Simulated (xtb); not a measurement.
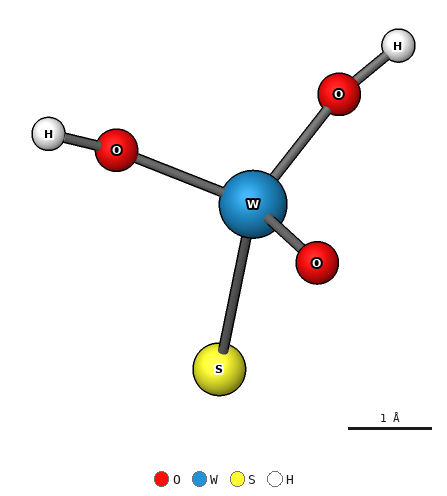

Figure 1. The structure (ball-and-stick view, seen at a tilt). Sticks mark near contacts.

Energy and gradient calculation of WH₂SO₃

System: WH₂SO₃, SMILES [O]=[W]([OH])([OH])=[S].
Method: GFN1-xTB (xtb 6.7.1).

A bond length was changed on purpose from its optimised value.

Input file (mol.xyz)
```
7
H2O3SW
O     -1.016023    -1.919022     0.200971
W     -0.017203    -0.581762    -0.012419
O      1.366857    -0.599762     1.216511
O      0.632327    -0.512312    -1.743689
S     -1.564140     1.768770     0.436620
H      1.944507    -0.783462     1.971311
H      0.795487    -0.626862    -2.691019
```

Launch command:
```bash
xtb mol.xyz --chrg 0 -u 0 --grad --gfn 1 | tee xtb.out
```

What the program printed
```
* xtb version 6.7.1
   ID    Z sym.   atoms
    1    8 O      1, 3, 4
    2   74 W      2
    3   16 S      5
    4    1 H      6, 7

           -------------------------------------------------
          |                Calculation Setup                |
           -------------------------------------------------

          program call               : xtb mol.xyz --chrg 0 -u 0 --grad --gfn 1
          coordinate file            : mol.xyz
          omp threads                :                     1

           -------------------------------------------------
          |                 G F N 1 - x T B                 |
           -------------------------------------------------

      * Hamiltonian:
        H0-scaling (s, p, d)           1.850000    2.250000    2.000000
        zeta-weighting                 0.000000
      * Dispersion:
        s8                             2.400000
        a1                             0.630000
        a2                             5.000000
        s9                             0.000000
      * Repulsion:
        kExp                           1.500000
        rExp                           1.000000
      * Coulomb:
        alpha                          2.000000
        third order                    atomic
        anisotropic                    false
      * Halogen bond correction:
        rad-scale                      1.300000
        damping                        0.440000

          ...................................................
          :                      SETUP                      :
          :.................................................:
          :  # basis functions                  36          :
          :  # atomic orbitals                  34          :
          :  # shells                           16          :
          :  # electrons                        32          :
          :  # halogen bonds                     0          :
          :  max. iterations                   250          :
          :  Hamiltonian                  GFN1-xTB          :
          :  restarted?                      false          :
          :  GBSA solvation                  false          :
          :  PC potential                    false          :
          :  electronic temp.          300.0000000     K    :
          :  accuracy                    1.0000000          :
          :  -> integral cutoff          0.2500000E+02      :
          :  -> integral neglect         0.1000000E-07      :
          :  -> SCF convergence          0.1000000E-05 Eh   :
          :  -> wf. convergence          0.2000000E-04 e    :
          :  Broyden damping             0.4000000          :
          :  net charge                          0          :
          :  unpaired electrons                  0          :
          ...................................................

 iter      E             dE          RMSdq      gap      omega  full diag
   1    -21.1487450 -0.211487E+02  0.106E+01    4.13       0.0  T
   2    -19.9705233  0.117822E+01  0.125E+01    0.83       1.0  T
   3    -21.1959993 -0.122548E+01  0.584E+00    3.09       1.0  T
   4    -21.2850462 -0.890469E-01  0.159E+00    1.26       1.0  T
   5    -21.3014537 -0.164075E-01  0.490E-01    1.34       1.0  T
   6    -21.3028679 -0.141417E-02  0.125E-01    1.43       1.0  T
   7    -21.3027935  0.743489E-04  0.137E-01    1.44       1.0  T
   8    -21.3028915 -0.980051E-04  0.151E-02    1.42       2.5  T
   9    -21.3028930 -0.144238E-05  0.241E-03    1.42      15.7  T
  10    -21.3028930 -0.309845E-07  0.320E-04    1.42     118.3  T
  11    -21.3028930 -0.530989E-09  0.977E-05    1.42     386.8  T
  12    -21.3028930 -0.522640E-10  0.485E-05    1.42     778.8  T

   *** convergence criteria satisfied after 12 iterations ***

         #    Occupation            Energy/Eh            Energy/eV
      -------------------------------------------------------------
         1        2.0000           -0.7794288             -21.2093
       ...           ...                  ...                  ...
        10        2.0000           -0.5292886             -14.4027
        11        2.0000           -0.5080141             -13.8238
        12        2.0000           -0.4962740             -13.5043
        13        2.0000           -0.4940112             -13.4427
        14        2.0000           -0.3693101             -10.0494
        15        2.0000           -0.3325409              -9.0489
        16        2.0000           -0.3283604              -8.9351 (HOMO)
        17                         -0.2761885              -7.5155 (LUMO)
        18                         -0.2695937              -7.3360
        19                         -0.2390079              -6.5037
        20                         -0.1710158              -4.6536
        21                         -0.1533286              -4.1723
       ...                                ...                  ...
        34                          0.6426977              17.4887
      -------------------------------------------------------------
                  HL-Gap            0.0521719 Eh            1.4197 eV
             Fermi-level           -0.3022695 Eh           -8.2252 eV

 SCC (total)                   0 d,  0 h,  0 min,  0.007 sec
 SCC setup                      ...        0 min,  0.000 sec (  0.974%)
 Dispersion                     ...        0 min,  0.000 sec (  0.377%)
 classical contributions        ...        0 min,  0.000 sec (  0.151%)
 integral evaluation            ...        0 min,  0.002 sec ( 23.203%)
 iterations                     ...        0 min,  0.003 sec ( 36.285%)
 molecular gradient             ...        0 min,  0.003 sec ( 37.421%)
 printout                       ...        0 min,  0.000 sec (  1.446%)

         :::::::::::::::::::::::::::::::::::::::::::::::::::::
         ::                     SUMMARY                     ::
         :::::::::::::::::::::::::::::::::::::::::::::::::::::
         :: total energy             -21.208380712817 Eh    ::
         :: gradient norm              0.140990606458 Eh/a0 ::
         :: HOMO-LUMO gap              1.419669776532 eV    ::
         ::.................................................::
         :: SCC energy               -21.302892995015 Eh    ::
         :: -> electrostatic           0.236185718211 Eh    ::
         :: repulsion energy           0.096837294553 Eh    ::
         :: dispersion energy         -0.002325012355 Eh    ::
         :: halogen bond corr.         0.000000000000 Eh    ::
         :: add. restraining           0.000000000000 Eh    ::
         :: total charge               0.000000000000 e     ::
         :::::::::::::::::::::::::::::::::::::::::::::::::::::

           -------------------------------------------------
          |                Property Printout                |
           -------------------------------------------------

    * Orbital Energies and Occupations

         #    Occupation            Energy/Eh            Energy/eV
      -------------------------------------------------------------
         1        2.0000           -0.7794288             -21.2093
       ...           ...                  ...                  ...
         4        2.0000           -0.7138449             -19.4247
         5        2.0000           -0.6208627             -16.8945
         6        2.0000           -0.6117807             -16.6474
         7        2.0000           -0.5546709             -15.0934
         8        2.0000           -0.5450314             -14.8311
         9        2.0000           -0.5446958             -14.8219
        10        2.0000           -0.5292886             -14.4027
        11        2.0000           -0.5080141             -13.8238
        12        2.0000           -0.4962740             -13.5043
        13        2.0000           -0.4940112             -13.4427
        14        2.0000           -0.3693101             -10.0494
        15        2.0000           -0.3325409              -9.0489
        16        2.0000           -0.3283604              -8.9351 (HOMO)
        17                         -0.2761885              -7.5155 (LUMO)
        18                         -0.2695937              -7.3360
        19                         -0.2390079              -6.5037
        20                         -0.1710158              -4.6536
        21                         -0.1533286              -4.1723
        22                         -0.1308865              -3.5616
        23                         -0.1282191              -3.4890
        24                          0.0830257               2.2592
        25                          0.0830627               2.2603
        26                          0.0865057               2.3539
        27                          0.0876913               2.3862
       ...                                ...                  ...
        34                          0.6426977              17.4887
      -------------------------------------------------------------
                  HL-Gap            0.0521719 Eh            1.4197 eV
             Fermi-level           -0.3022695 Eh           -8.2252 eV

  Mulliken/CM5 charges         n(s)   n(p)   n(d)
     1O    -0.68572 -0.93493   1.743  4.943  0.000
     2W     1.87743  2.47945   0.386  0.847  2.891
     3O    -0.72198 -1.04993   1.689  5.033  0.000
     4O    -0.72224 -1.05043   1.689  5.034  0.000
     5S    -0.51527 -0.54122   1.913  4.607 -0.004
     6H     0.38383  0.54848   0.616  0.000  0.000
     7H     0.38395  0.54857   0.616  0.000  0.000

Wiberg/Mayer (AO) data.
largest (>0.10) Wiberg bond orders for each atom

 ---------------------------------------------------------------------------
     #   Z sym  total        # sym  WBO       # sym  WBO       # sym  WBO
 ---------------------------------------------------------------------------
     1   8 O    2.154 --     2 W    1.981
     2  74 W    5.981 --     1 O    1.981     5 S    1.878     3 O    1.031
                             4 O    1.031
     3   8 O    1.971 --     2 W    1.031     6 H    0.814
     4   8 O    1.970 --     2 W    1.031     7 H    0.813
     5  16 S    2.080 --     2 W    1.878
     6   1 H    0.855 --     3 O    0.814
     7   1 H    0.855 --     4 O    0.813
 ---------------------------------------------------------------------------

Topologies differ in total number of bonds
Writing topology from bond orders to xtbtopo.mol

 dipole moment from electron density (au)
     X       Y       Z
   3.0060  -0.9525  -0.7795  total (Debye):    8.256

           -------------------------------------------------
          | TOTAL ENERGY              -21.208380712817 Eh   |
          | GRADIENT NORM               0.140990606458 Eh/α |
          | HOMO-LUMO GAP               1.419669776532 eV   |
           -------------------------------------------------

------------------------------------------------------------------------
------------------------------------------------------------------------
 total:
 *  cpu-time:     0 d,  0 h,  0 min,  0.013 sec
 * ratio c/w:     1.000 speedup
 SCF:
 *  cpu-time:     0 d,  0 h,  0 min,  0.007 sec
 * ratio c/w:     1.000 speedup
```

Standard error
```
normal termination of xtb
```

Key numbers

```json
{"quantity": "outcome", "value": "converged"}
{"quantity": "electrons treated", "value": "32"}
{"quantity": "total energy", "value": "−21.208381 hartree"}
{"quantity": "dispersion energy", "value": "−0.002325 hartree"}
{"quantity": "basis functions", "value": "36"}
{"quantity": "largest force", "value": "5.349 eV/Å"}
{"quantity": "HOMO", "value": "−8.94 eV"}
{"quantity": "LUMO", "value": "−7.52 eV"}
{"quantity": "dipole moment", "value": "8.26 D"}
{"quantity": "hardware", "value": "1 thread of Intel Xeon (Emerald Rapids), 450 GiB of memory available, shared host"}
{"quantity": "peak memory", "value": "0.067 GiB"}
```
